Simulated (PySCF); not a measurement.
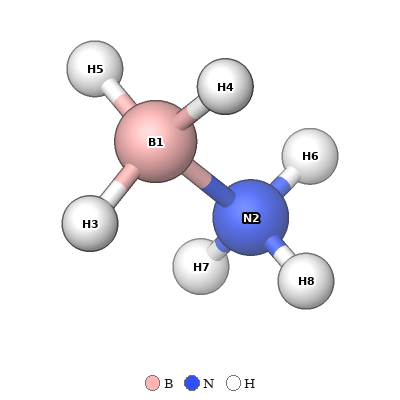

The molecule: BNH₆, SMILES [BH3-][NH3+].

GIAO shifts, mPW1PW91/pcSseg-2 in PySCF, at a PBE0-D3(BJ)/def2-SVP geometry (no frequency check), against BF₃.OEt₂ for ¹¹B and NH₃ for ¹⁵N computed at the same level (¹⁵N: a single molecule, while the usual scales start at liquid NH₃ or nitromethane; multiply bonded nitrogen can come out tens of ppm too deshielded). Gas phase, fully decoupled, line heights follow the number of nuclei, widths are arbitrary (no quadrupolar broadening); values of one conformer, averaged over methyl-type rotors and exact or near symmetry.

How many ¹¹B lines appear, and where?

1 signal.


```tsv
δ (ppm)	nuclei	atoms
−24.1	1	B1
```

How many ¹⁵N lines appear, and where?

1 signal.


```csv
δ (ppm),nuclei,atoms
34.7,1,N2
```

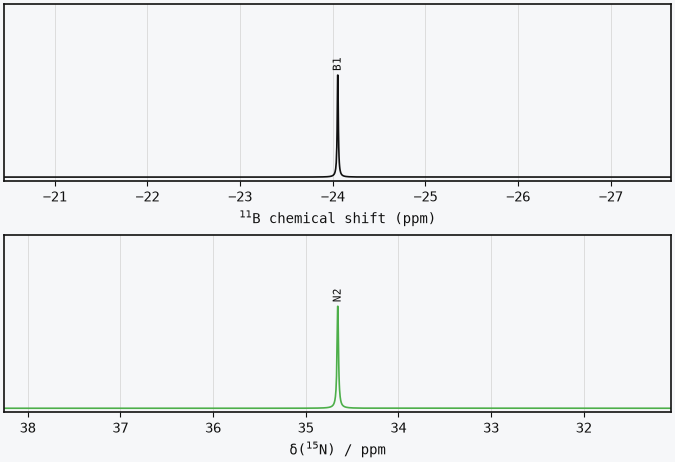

Run time: the mPW1PW91/pcSseg-2 NMR shielding run behind this (8 atoms in its input) took 5.2 s on one thread of Arm Neoverse V1, with a peak memory of 0.6 GiB. The host was shared with other jobs.
